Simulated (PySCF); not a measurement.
C$_{3}$H$_{9}$FSi$_{2}$: excited-state calculation

The run: excited-state calculation of C$_{3}$H$_{9}$FSi$_{2}$, SMILES C[Si]1(F)C[SiH2]C1. Method and program: TDDFT B3LYP/def2-SVPD, vertical, gas phase, core orbitals frozen in the response (PySCF 2.14.0).

The geometry comes from this level: GFN2-xTB. It belongs to a series of runs on one base structure; here: H on Si replaced by F.

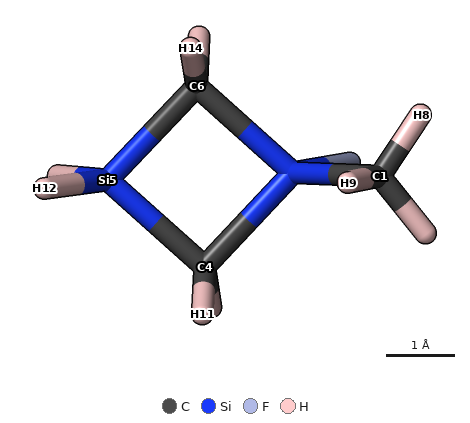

Fig. 1: The structure (stick view, seen at a tilt; atoms are numbered from 1 in the order of the input). Bond lengths as drawn: C–H 1.08 to 1.09 Å, C–Si 1.89 to 1.92 Å, F–Si 1.63 Å and H–Si 1.46 Å.

## The input
```
{"job": {"kind": "uv", "xc": "B3LYP", "basis": "def2-SVPD", "nstates": 8, "ntriplets": 3}, "charge": 0, "multiplicity": 1}
C      2.255665    -0.363912    -0.415227
Si     0.597418     0.506172    -0.167760
F      0.876652     2.098981    -0.375255
C     -0.931756    -0.025638    -1.181735
Si    -1.977331    -0.246728     0.414609
C     -0.414662     0.225088     1.427917
H      2.647090    -0.172110    -1.409318
H      2.988936    -0.008459     0.301811
H      2.162445    -1.437448    -0.294098
H     -1.301567     0.735937    -1.862189
H     -0.806884    -0.931734    -1.767441
H     -2.440039    -1.618518     0.638121
H     -3.088296     0.696063     0.544542
H     -0.044894    -0.561606     2.079140
H     -0.527190     1.111902     2.044972
```

The first line tells a small driver script what to run in PySCF; the rest is the geometry in Å.

Hardware: 1 CPU thread, shared host.

Launch command:
```bash
OMP_NUM_THREADS=1 python <driver script> task.json out
```

## Output
```
coarse grid: 13176 points
cycle   1  E = -798.1189972421  dE =  3.372e-01  |g| = 7.586e-01  |ddm| = 5.112e+00
cycle   2  E = -798.0065643025  dE =  1.124e-01  |g| = 1.065e+00  |ddm| = 1.753e+00
cycle   3  E = -798.2459297071  dE = -2.394e-01  |g| = 1.135e-01  |ddm| = 9.811e-01
cycle   4  E = -798.2482290755  dE = -2.299e-03  |g| = 3.387e-02  |ddm| = 1.457e-01
cycle   5  E = -798.2484659404  dE = -2.369e-04  |g| = 9.456e-03  |ddm| = 4.368e-02
cycle   6  E = -798.2484915972  dE = -2.566e-05  |g| = 2.183e-03  |ddm| = 1.525e-02
cycle   7  E = -798.2484927987  dE = -1.201e-06  |g| = 5.404e-04  |ddm| = 2.990e-03
final grid: 117432 points
cycle   8  E = -798.3559729487  dE = -2.981e-05  |g| = 5.093e-03  |ddm| = 7.014e-02
cycle   9  E = -798.3559685889  dE =  4.360e-06  |g| = 6.533e-03  |ddm| = 1.336e-02
cycle  10  E = -798.3559799143  dE = -1.133e-05  |g| = 6.156e-04  |ddm| = 7.108e-03
cycle  11  E = -798.3559799863  dE = -7.202e-08  |g| = 1.504e-04  |ddm| = 6.994e-04
cycle  12  E = -798.3559799900  dE = -3.730e-09  |g| = 3.963e-05  |ddm| = 2.024e-04
cycle  13  E = -798.3559799905  dE = -4.527e-10  |g| = 1.123e-05  |ddm| = 7.457e-05
```

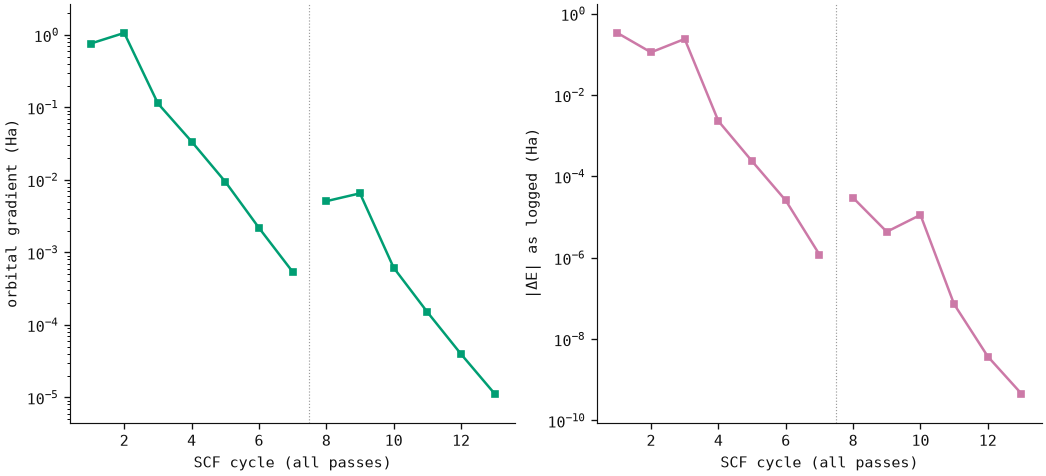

Fig. 2: Convergence of the self-consistent field: orbital gradient and size of the energy change against the SCF cycle. The dotted line marks the change from a coarse to the final integration grid. The first 7 cycles use a coarse grid, the final grid takes over at cycle 8, and the field converges after 13 cycles in all.

```
converged SCF energy = -798.3559799905

Static polarisability (au): isotropic 85.965, principal 73.790 79.607 104.497

Singlet excitations
state   eV       nm        f      main configurations
  1   6.7327    184.2   0.00682   H->L 0.97
  2   6.9615    178.1   0.00289   H->L+2 0.91
  3   7.0564    175.7   0.03359   H->L+1 0.91
  4   7.1344    173.8   0.00175   H-1->L+2 0.90
  5   7.2261    171.6   0.03082   H-1->L 0.69, H-2->L 0.27
  6   7.3155    169.5   0.00912   H-1->L+1 0.95
  7   7.4306    166.9   0.02725   H-2->L 0.48, H->L+3 0.18, H-2->L+2 0.13
  8   7.4320    166.8   0.01272   H-2->L+2 0.52, H-2->L+1 0.25, H-2->L 0.12

Triplet excitations (Tamm-Dancoff, eV): 6.4872 6.6516 6.6933
```

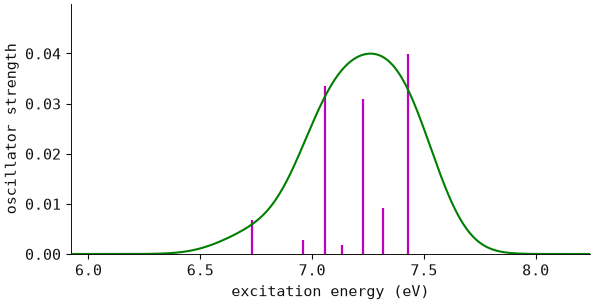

Fig. 3: Computed excitations as sticks (degenerate states added up, dark ones marked on the axis), with a Gaussian envelope of 0.35 eV full width at half maximum, scaled to the tallest. Of the 8 states the lowest lies at 6.73 eV (f = 0.007); the strongest line is at 7.43 eV, or 167 nm (f = 0.040, summed over 2 states that lie within 0.004 eV).

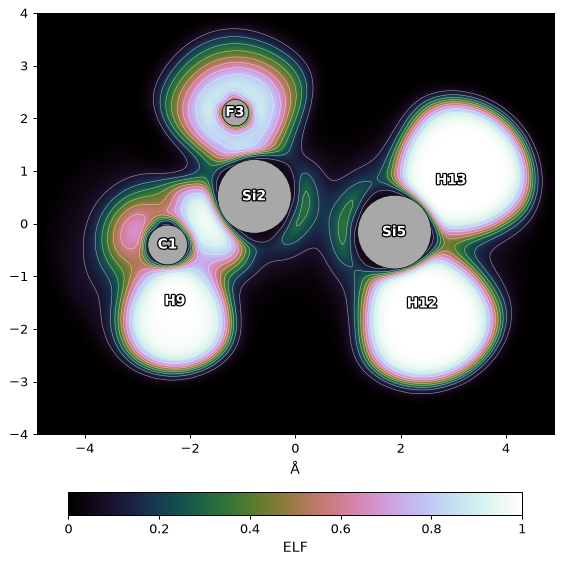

Fig. 4: ELF on the plane of atoms H12, Si5 and H13. Grey discs, where drawn, cover atomic cores. The section cuts through C, Si, F and H sites. Si–F (1.63 Å): the ELF peaks at about 0.85 between the atoms. C–H (1.08 Å): the ELF climbs to about 1 towards the hydrogen, as it does in any bond to H (a covalent bond by its length). Si–H (1.46 Å): the ELF climbs to about 1 towards the hydrogen.

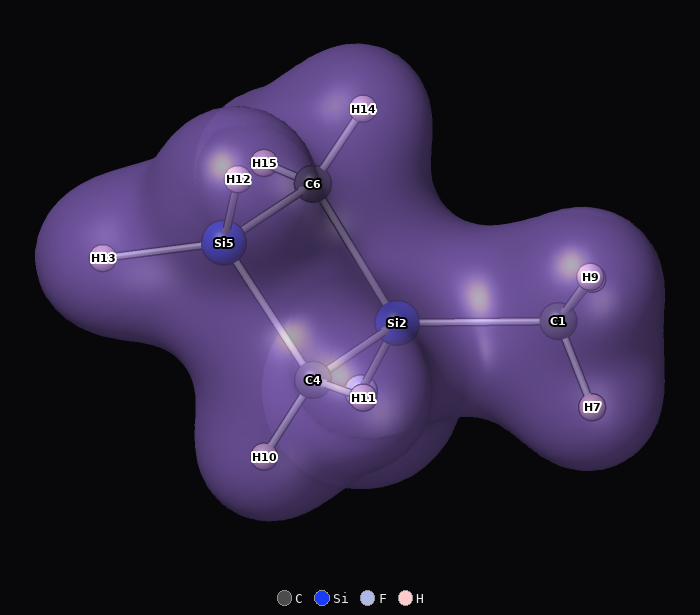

Fig. 5: Isosurface of the total electron density at 0.1 e/Å³ (purple), seen at a tilt. At this value the surface is in one piece. On the grid the lowest density along these lines, outside the cores, is 0.82 e/Å³ (Si–F, 1.63 Å), 0.8 e/Å³ (C–Si, 1.89 Å), 1.8 e/Å³ (C–H, 1.08 Å) and 0.79 e/Å³ (Si–H, 1.46 Å).

## Key numbers

- outcome: converged
- total energy: −798.355980 hartree
- HOMO: −7.72 eV
- LUMO: 0.04 eV
- dipole moment: 1.82 D
- mean polarisability: 85.96 a.u.
- lowest singlet excitation: 6.73 eV
- wall time: 86 s
- peak memory: 0.77 GiB

Hardware: one thread of Intel Xeon at 2.5 GHz. The machine was shared with other jobs.
